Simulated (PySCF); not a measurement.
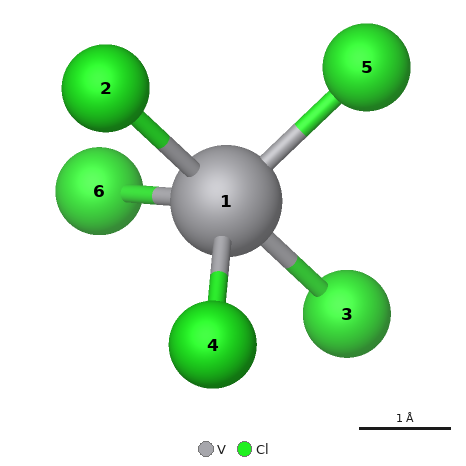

Charge 0, singlet. The geometry was computed by an optimisation with PBE0/def2-SVP.

> Describe the coordination of atom 1.

V1 has 5 neighbours (Cl2 at 2.19, Cl3 at 2.19, Cl4 at 2.14, Cl5 at 2.14, Cl6 at 2.14 Å); the arrangement is trigonal bipyramidal.

The search tried a few shapes and spins; others may lie lower.

Timing: the run behind this (6 atoms in its input) took 48 s (wall time) on 4 threads (processor not recorded).
